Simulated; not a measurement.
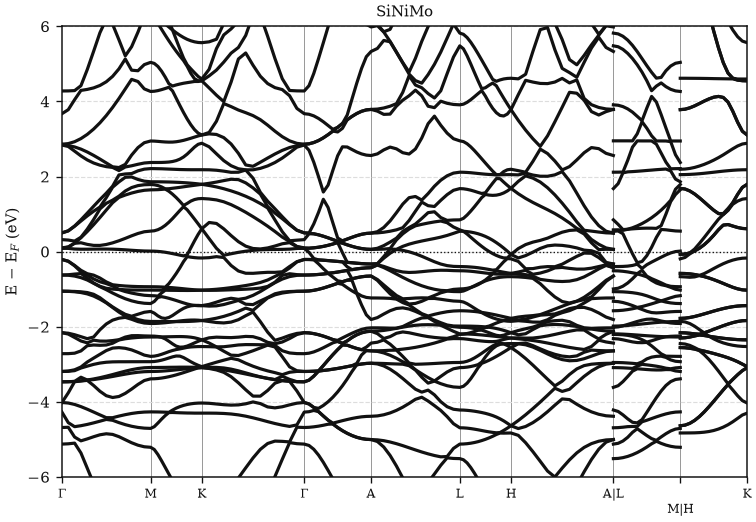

Band structure. Energies are counted from the Fermi level.

### What lattice type does the k path imply?

A hexagonal (primitive) lattice: the path Γ–M–K–Γ–A–L–H–A|L–M|H–K runs through the special points of its Brillouin zone.

System: SiNiMo, space group P6/mmm, 6 atoms in the cell.

```cif
data_structure
_symmetry_space_group_name_H-M 'P6/mmm'
_symmetry_Int_Tables_number 191
_cell_length_a 4.3768
_cell_length_b 4.3768
_cell_length_c 5.0263
_cell_angle_alpha 90.000
_cell_angle_beta 90.000
_cell_angle_gamma 120.000
_cell_volume 83.39
loop_
_atom_site_label
_atom_site_type_symbol
_atom_site_symmetry_multiplicity
_atom_site_Wyckoff_symbol
_atom_site_fract_x
_atom_site_fract_y
_atom_site_fract_z
_atom_site_occupancy
Si1 Si 2 c 0.33333 0.66667 0.00000 1
Ni1 Ni 2 e 0.00000 0.00000 0.75148 1
Mo1 Mo 2 d 0.33333 0.66667 0.50000 1
```

DFT PBE, scalar-relativistic, plane waves, PAW, no spin polarisation, 12×12×8 k mesh, 420 eV cutoff, Gaussian smearing of 0.1 eV.

### Metal, semiconductor or insulator?

A metal: bands cross the Fermi level along this path.

### Which levels at A lie nearest to the Fermi level?

At A the nearest levels lie 0.33 eV below and 0.06 eV above the Fermi level.

### By band count a gap could open at this filling. What closes it?

The last band that the electron count would fill rises to 0.72 eV above the Fermi level between H and K, leaving holes there, and the next band dips to 0.33 eV below it at A, holding electrons: an overlap of 1.05 eV.

The run has no spin polarisation, so a magnetic state may lie lower. The structure is an invented one, so it need not be a known or stable phase.

Time and hardware: the PBE single point behind this (6 atoms in its input) took 2 min on one thread of Arm Neoverse V1, with a peak memory of 0.68 GiB. Launch command: `dft run input.yaml --threads 1 --pin off --max-ram 2560MiB --backend cpu --events-out ev --progress --plain --runs-dir out`. The host was shared, so the time is rough. The program was a development build.
